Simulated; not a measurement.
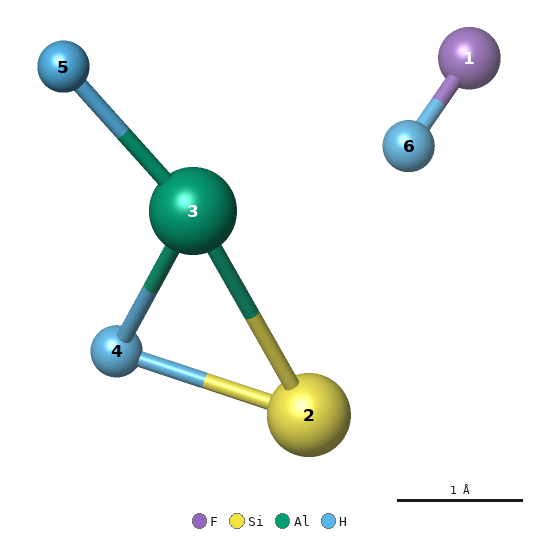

Numbered structure. The species has charge −1 and is a spin singlet. Computed geometry: PBE0-D4/def2-TZVPD optimisation. No frequency run is at hand to confirm it as a minimum.

> Which bond is the longest?

Si2–Al3, 2.235 Å.

Timing: the PBE0-D4/def2-TZVPD run behind this (6 atoms in its input) needed 28 s of wall time on 2 threads of Arm Neoverse V1. The host was shared, so the time is rough. The program was a development build.
